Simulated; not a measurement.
# C on the In site in InP: how the atoms around it move

C on the In site in InP, a crystal with space group F4̄3m: charge state +1, in a supercell of 54 atoms. The atoms were relaxed with r²SCAN.

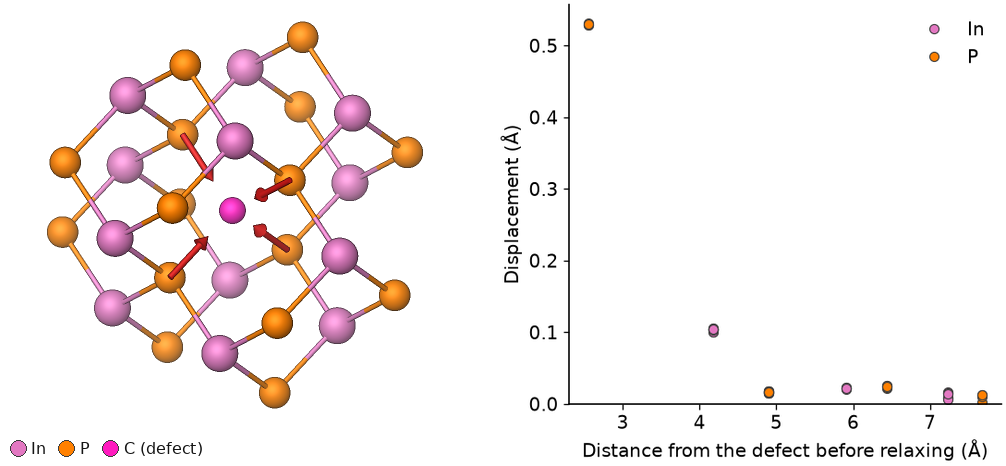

Left: the surroundings of the defect before relaxing, with arrows 3 times as long as the displacements. Right: how far each other atom moves.

The nearest neighbours of the C atom are four P. Their distance from it shrinks from 2.56 to 2.03 Å on average. The largest displacement of another atom is 0.53 Å; beyond 6.3 Å, half the shortest distance between a defect and its periodic image, no atom moves by more than 0.03 Å.

Measured cost: 11 min on 8 threads of AMD EPYC 7R13 (Zen 3), shared host (relaxation of atoms, r2SCAN, In26P27C, 54 atoms, charge +1, k-mesh 2×2×2, cutoff 500 eV).
